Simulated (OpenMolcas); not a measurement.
## MgHCl: single-point calculation (part 1 of 2)

MgHCl, computed with CCSD(T)/STO-3G, RHF (OpenMolcas 26.06).

A bond length was changed on purpose from its optimised value. The run did not end well.

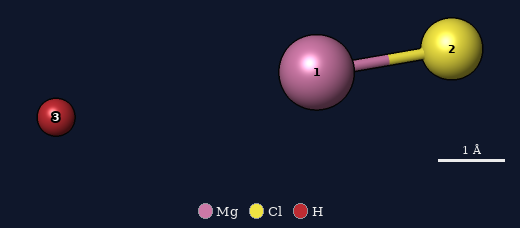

Figure 1. The structure as given in the input (ball-and-stick view, seen at a tilt; atoms are numbered from 1 in the order of the input). Sticks mark near contacts. Bond lengths as drawn: Cl–Mg 2.19 Å.

**Input**
```
&gateway
 baslib=$CurrDir
 coord=input.xyz
 basis=STO-3G
 group=NoSym

&seward

&scf
 thresholds=1e-10 1e-07 1e-07 1e-05
 prorbitals=1 1

&rasscf
 fileorb=$Project.ScfOrb
 spin=1
 nactel=0 0 0
 inactive=15
 ras2=0
 outorbitals=Canonical
 orblisting=Nothing

&motra
 jobiph
 frozen=6

&ccsdt
 cct
 triples=2
 iterations=80
 accuracy=1e-08
 extrapolation=5 4
```

**File input.xyz**
```
3

Mg     2.066238    -0.309048     1.095793
Cl     3.982738    -0.572548     2.115893
H     -1.627500     0.202700    -0.868200
```

Launch command:
```bash
export MOLCAS_MEM=1860
pymolcas test.input > test.log
```

**The program's output**
```
--- Start Module: gateway ---

                                              &GATEWAY

                       available to each process: 1.9 GB of memory, 1 thread

 Basis Set     1 Label: MG.STO-3G
 Basis set is read from library:.
 basistype.tbl is not found

 Basis Set     2 Label: CL.STO-3G
 Basis set is read from library:.
 basistype.tbl is not found

 Basis Set     3 Label: H.STO-3G
 Basis set is read from library:.
 basistype.tbl is not found

++    Symmetry information:
      ---------------------

                    Character Table for C1

                             E
                    a        1  x, y, xy, Rz, z, xz, Ry, yz, Rx, I
--

++    Basis set information:
      ----------------------

      Basis set label: MG.STO-3G.........

      Electronic valence basis set:
      ------------------
      Associated Effective Charge  12.000000 au
      Associated Actual Charge     12.000000 au
      Nuclear Model: Point charge

      Shell  nPrim  nBasis  Cartesian Spherical Contaminant
         s       9       3        X
         p       6       2        X

      Basis set label: CL.STO-3G.........

      Electronic valence basis set:
      ------------------
      Associated Effective Charge  17.000000 au
      Associated Actual Charge     17.000000 au
      Nuclear Model: Point charge

      Shell  nPrim  nBasis  Cartesian Spherical Contaminant
         s       9       3        X
         p       6       2        X

      Basis set label: H.STO-3G.........

      Electronic valence basis set:
      ------------------
      Associated Effective Charge   1.000000 au
      Associated Actual Charge      1.000000 au
      Nuclear Model: Point charge

      Shell  nPrim  nBasis  Cartesian Spherical Contaminant
         s       3       1        X
--

++    Molecular structure info:
      -------------------------

                    ************************************************
                    **** Cartesian Coordinates / bohr, angstrom ****
                    ************************************************

     Center  Label                x              y              z                     x              y              z
        1      MG1              3.904624      -0.584016       2.070749              2.066238      -0.309048       1.095793
        2      CL2              7.526284      -1.081959       3.998458              3.982738      -0.572548       2.115893
        3      H3              -3.075529       0.383047      -1.640660             -1.627500       0.202700      -0.868200

                    ***************************************
                    *    InterNuclear Distances / bohr    *
                    ***************************************

               1 MG1           2 CL2           3 H3
    1 MG1      0.000000
    2 CL2      4.132848        0.000000
    3 H3       7.964440       12.097287        0.000000

                    *******************************************
                    *    InterNuclear Distances / angstrom    *
                    *******************************************

               1 MG1           2 CL2           3 H3
    1 MG1      0.000000
    2 CL2      2.187009        0.000000
    3 H3       4.214600        6.401608        0.000000
--

            Nuclear Potential Energy             52.27260436 au

--- Stop Module: gateway /rc=_RC_ALL_IS_WELL_ ---

--- Start Module: seward ---

                                              &SEWARD

                       available to each process: 1.9 GB of memory, 1 thread

               SEWARD will generate:
                  Multipole Moment integrals up to order  2
                  Kinetic Energy integrals
                  Nuclear Attraction integrals (point charge)
                  One-Electron Hamiltonian integrals
                  Velocity integrals
                  Orbital angular momentum around (  5.8994  -0.8582   3.1326 )
                  Velocity quadrupole around (  5.8994  -0.8582   3.1326 )
                  Two-Electron Repulsion integrals

                   Integrals are discarded if absolute value <: 1.00E-14
                   Integral cutoff threshold is set to       <: 1.00E-16

            Nuclear Potential Energy             52.27260436 au

      Basis set specifications :
      Symmetry species         a
      Basis functions           19

--- Stop Module: seward /rc=_RC_ALL_IS_WELL_ ---

--- Start Module: scf ---

                                                &SCF

                       available to each process: 1.9 GB of memory, 1 thread

++    Input section:
      --------------

      Header of the integral files:

      Cartesian coordinates in angstrom:
      -----------------------------------------------------
      No.  Label        X            Y            Z
      -----------------------------------------------------
       1   MG1        2.06623800  -0.30904800   1.09579300
       2   CL2        3.98273800  -0.57254800   2.11589300
       3   H3        -1.62750000   0.20270000  -0.86820000
      -----------------------------------------------------
      Nuclear repulsion energy =   52.27260436
--

++    Orbital specifications:
      -----------------------

      Symmetry species               1
                                     a
      Frozen orbitals                0
      Occupied orbitals             15
      Secondary orbitals             4
      Deleted orbitals               0
      Total number of orbitals      19
      Number of basis functions     19
--

      Molecular charge                           0.000

++    Optimization specifications:
      ----------------------------

      SCF Algorithm: Conventional
      Minimized density differences are used
      Number of density matrices in core                 5
      Maximum number of NDDO SCF iterations            400
      Maximum number of HF SCF iterations              400
      Threshold for SCF energy change             1.00E-10
      Threshold for density matrix                1.00E-07
      Threshold for Fock matrix                   1.00E-07
      Threshold for linear dependence             1.00E-09
      Threshold at which DIIS is turned on        1.50E-01
      Maximum depth in the DIIS procedure                5
      Maximum depth in the BFGS Hessian update          30
      Threshold at which QNR/C2DIIS is turned on  7.50E-02
      Threshold for Norm(delta) (QNR/C2DIIS)      1.00E-05
      All orbitals punched on: SCFORB
--

      Input vectors read from INPORB
      Orbital file label: *Guess orbitals

++ Convergence information
                                   SCF        iterations: Energy and convergence statistics

Iter     Tot. SCF        One-elec.       Two-elec.     Energy      Max Dij or  Max Fij      DNorm      TNorm      AccCon     Time
         Energy          Energy          Energy        Change      Delta Norm                                                in Sec.
   1  -651.824251440 -1010.446315662   306.349459863   0.00E+00    2.97E-01*   1.10E-01*    8.60E+00   9.23E+01   None         0.
   2  -651.553140022 -1022.071151352   318.245406971   2.71E-01*   1.71E-01*   2.38E-02*    4.18E+00   9.40E+01   EDIIS        0.
   3  -651.927856226 -1009.147147513   304.946686928  -3.75E-01*   5.69E-01*   2.06E-02*    1.32E+00   9.21E+01   EDIIS        0.
   4  -651.954911168 -1016.089529144   311.862013617  -2.71E-02*   1.10E-01*   3.93E-02*    1.74E+00   9.31E+01   EDIIS        0.
   5  -652.005690490 -1011.618913113   307.340618264  -5.08E-02*   6.09E-02*   1.49E-02*    4.78E-02   9.25E+01   c2DIIS       0.
   6  -652.013427560 -1012.947665568   308.661633650  -7.74E-03*   3.38E-02*   4.92E-03*    1.19E-02   9.27E+01   QNRc2DIIS    0.
   7  -652.013143044 -1012.531327529   308.245580127   2.85E-04*   2.18E-02*   8.90E-03*    5.42E-03   9.26E+01   QNRc2DIIS    0.
   8  -652.013551119 -1012.797869863   308.511714386  -4.08E-04*   6.80E-04*   1.65E-04*    6.17E-04   9.26E+01   QNRc2DIIS    0.
   9  -652.013551411 -1012.804127297   308.517971527  -2.92E-07*   1.80E-04*   5.43E-05*    2.04E-04   9.26E+01   QNRc2DIIS    0.
  10  -652.013551425 -1012.802072673   308.515916889  -1.45E-08*   3.31E-05*   1.62E-05*    3.83E-05   9.26E+01   QNRc2DIIS    0.
  11  -652.013551427 -1012.802452194   308.516296409  -1.29E-09*   8.07E-06    3.16E-06*    7.52E-06   9.26E+01   QNRc2DIIS    0.
  12  -652.013551427 -1012.802550113   308.516394328  -5.22E-11    2.92E-07    1.38E-07*    4.86E-04   9.26E+01   QNRc2DIIS    0.
  13  -652.013551427 -1012.802549898   308.516394112  -3.41E-13    2.72E-08    1.35E-08     1.02E-02   9.26E+01   QNRc2DIIS    0.

       Convergence after  13 Iterations
--

 *****************************************************************************************************************************
 *                                             SCF/KS-DFT Program, Final results                                             *
 *                                                       Final Results                                                       *
 *****************************************************************************************************************************

::    Total SCF energy                               -652.0135514266
      One-electron energy                           -1012.8025498977
      Two-electron energy                             308.5163941122
      Nuclear repulsion energy                         52.2726043588
      Kinetic energy (interpolated)                   641.7603648005
      Virial theorem                                    1.0159766592
      Total spin, S(S+1)                                0.0000000000
      Total spin, S                                     0.0000000000
      Max non-diagonal density matrix element           0.0000000315
      Max non-diagonal Fock matrix element              0.0000000049

      All orbitals with orbital energies smaller than  E(LUMO)+0.5 are printed

++    Molecular orbitals:
      -------------------

      Title: SCF orbitals

      Molecular orbitals for symmetry species 1: a

          Orbital            1         2         3         4         5         6         7         8         9        10
          Energy         -103.5212  -48.6829  -10.2251   -7.6675   -7.6644   -7.6644   -3.7861   -2.2198   -2.2187   -2.2187
          Occ. No.          2.0000    2.0000    2.0000    2.0000    2.0000    2.0000    2.0000    2.0000    2.0000    2.0000

          Orbital           11        12        13        14        15        16        17        18
          Energy           -0.9180   -0.3752   -0.3357   -0.3357   -0.0515    0.0909    0.4024    0.4024
          Occ. No.          2.0000    2.0000    2.0000    2.0000    2.0000    0.0000    0.0000    0.0000

--

++    Molecular charges:
      ------------------

      Mulliken charges per centre and basis function type
      ---------------------------------------------------

                MG1     CL2     H3
      1s       4.7798  5.9906  1.3762
      2px      2.1515  3.7359  0.0000
      2pz      2.0629  3.9052  0.0000
      2py      2.0302  3.9677  0.0000
      Total   11.0244 17.5994  1.3762

      N-E      0.9756 -0.5994 -0.3762

      Total electronic charge=   30.000000

      Total            charge=   -0.000000
--

++    Molecular properties:
      ---------------------

      Charge (e):
                      =   -0.0000
      Dipole Moment (debye):
      Origin of the operator (angstrom)=    3.1218   -0.4541    1.6577
                   X=  1.0191E+00               Y= -1.4725E-01               Z=  5.3861E-01           Total=  1.1620E+00
      Quadrupole Moment (debye*angstrom):
      Origin of the operator (angstrom)=    3.1218   -0.4541    1.6577
                  XX= -5.5809E+01              XY=  5.2499E+00              XZ= -2.0177E+01              YY= -1.8595E+01
                  YZ=  2.7919E+00              ZZ= -2.8599E+01
      In traceless form (debye*angstrom)
                  XX= -3.2212E+01              XY=  7.8748E+00              XZ= -3.0265E+01              YY=  2.3609E+01
                  YZ=  4.1878E+00              ZZ=  8.6034E+00
--

--- Stop Module: scf /rc=_RC_ALL_IS_WELL_ ---

--- Start Module: rasscf ---

                                              &RASSCF

                       available to each process: 1.9 GB of memory, 1 thread

      Header of the ONEINT file:
      --------------------------

      OrdInt status: non-squared

      Cartesian coordinates in angstrom:
      -----------------------------------------------------
      No.  Label        X            Y            Z
      -----------------------------------------------------
       1   MG1        2.06623800  -0.30904800   1.09579300
       2   CL2        3.98273800  -0.57254800   2.11589300
       3   H3        -1.62750000   0.20270000  -0.86820000
      -----------------------------------------------------
      Nuclear repulsion energy =   52.27260436

++    Wave function specifications:
      -----------------------------

      Number of closed shell electrons          30
      Number of electrons in active shells       0
      Max number of holes in RAS1 space          0
      Max nr of electrons in RAS3 space          0
      Number of inactive orbitals               15
      Number of active orbitals                  0
      Number of secondary orbitals               4
      Spin quantum number                      0.0
      State symmetry                             1
--

++    Orbital specifications:
      -----------------------

      Symmetry species                           1
                                                 a
      Frozen orbitals                            0
      Inactive orbitals                         15
      Active orbitals                            0
      RAS1 orbitals                              0
      RAS2 orbitals                              0
      RAS3 orbitals                              0
      Secondary orbitals                         4
      Deleted orbitals                           0
      Number of basis functions                 19
--
```

Cost: the OpenMolcas run behind this (3 atoms in its input) lasted 1.9 s of wall time on one thread of Arm Neoverse V2. The host was shared, so the time is rough.
